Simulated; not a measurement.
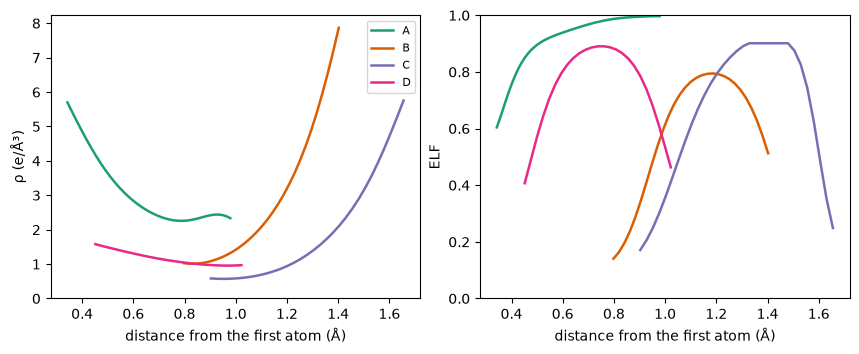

Figure. CH₅F₂GeO (SMILES [CH3][Ge]([OH2+])([F])[F]) (charge +1). Electron density and ELF along straight lines between neighbouring atoms. The curves leave out the atomic cores.

Geometry: PBE0-D3(BJ)/pcseg-1.

Method: isolated molecule in a Gaussian basis; Kohn-Sham density functional theory, functional PBE0.

Input

```
crystal:
  periodic: [false, false, false]
  atoms:
    - {symbol: C, position_ang: [0.268236, 0.770775, -1.156245]}
    - {symbol: F, position_ang: [-2.594972, -0.388550, -0.484712]}
    - {symbol: F, position_ang: [-2.208410, 2.369748, -0.015103]}
    - {symbol: Ge, position_ang: [-1.419043, 0.858635, -0.283704]}
    - {symbol: O, position_ang: [-1.214803, 0.495706, 1.678989]}
    - {symbol: H, position_ang: [0.677830, -0.235772, -1.024454]}
    - {symbol: H, position_ang: [0.100489, 0.976221, -2.220146]}
    - {symbol: H, position_ang: [0.925871, 1.530790, -0.722449]}
    - {symbol: H, position_ang: [-1.435234, 1.234692, 2.281573]}
    - {symbol: H, position_ang: [-1.651832, -0.311567, 2.018274]}
basis:
  gaussian:
    orbitals: def2-TZVPD
hamiltonian:
  xc: {name: PBE0}
output:
  forces: true
  orbitals: {seedname: orbitals}
total_charge: 1
```

Run with:

```sh
dft run input.yaml --threads 2 --pin off --max-ram 4350MiB --events-out events.jsonl --progress --plain --runs-dir runs
```

**Which curve belongs to which contact (C–Ge, Ge–F, Ge–O and O–H)? The first atom named is at distance zero.**

Curve A: O–H (0.98 Å): ρ at the midpoint is about 3.7 e/Å³; the ELF climbs to about 1 towards the hydrogen, as it does in any bond to H; a covalent bond by its length. Curve B: Ge–F (1.73 Å): ρ is about 1 e/Å³ halfway; the ELF peaks at about 0.80 in the valence shell of F, 0.5 Å from its nucleus, and is about 0.25 at the midpoint. Curve C: Ge–O (2.01 Å): the density is about 0.58 e/Å³ at the midpoint; the ELF peaks at about 0.90 in the valence shell of O, 0.7 Å from its nucleus, and is about 0.35 at the midpoint. Curve D: C–Ge (1.90 Å): the density is about 0.96 e/Å³ at the midpoint; the ELF peaks at about 0.90 between the atoms; localised, covalent bonding.

Time and hardware: the run behind this (10 atoms in its input) took 5.7 s (wall time) on 2 threads of Intel Xeon 6975P-C (Granite Rapids). The host was shared, and the program was a development build.
